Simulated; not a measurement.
# Structure: Puckered PAs monolayer

Puckered PAs monolayer; a = 4.387 Å and b = 3.521 Å in the plane. This is the relaxed structure, by PBE with D3(BJ) dispersion.

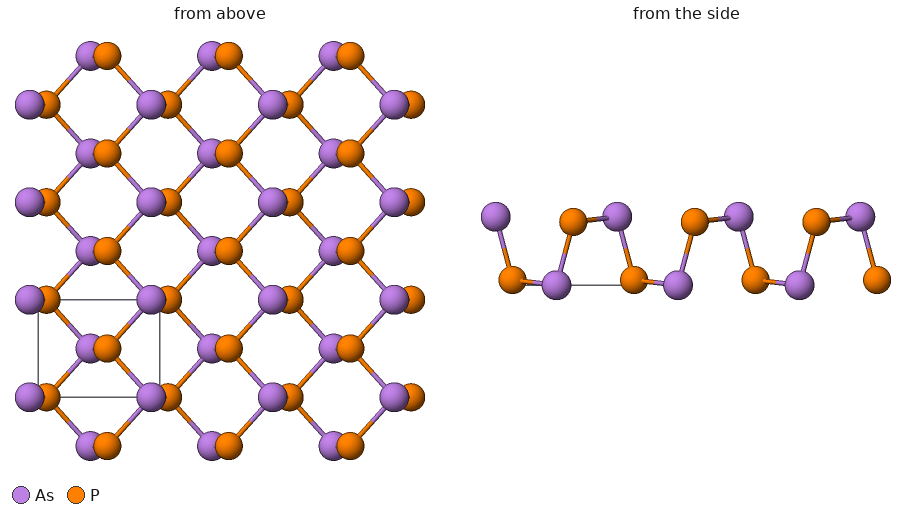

From bottom to top the planes hold As and P, As and P, and the layer measures 2.47 Å from the lowest to the highest nuclei. Around each As lie three P, 2.36–2.38 Å away. Around each P lie three As, 2.36–2.38 Å away.

Cost of the run (cell relaxation, PBE-D3(BJ), AsP, 4 atoms, k-mesh 8×10×1, cutoff 420 eV): 2.2 min of wall time on 4 threads of Arm Neoverse V1, shared host.
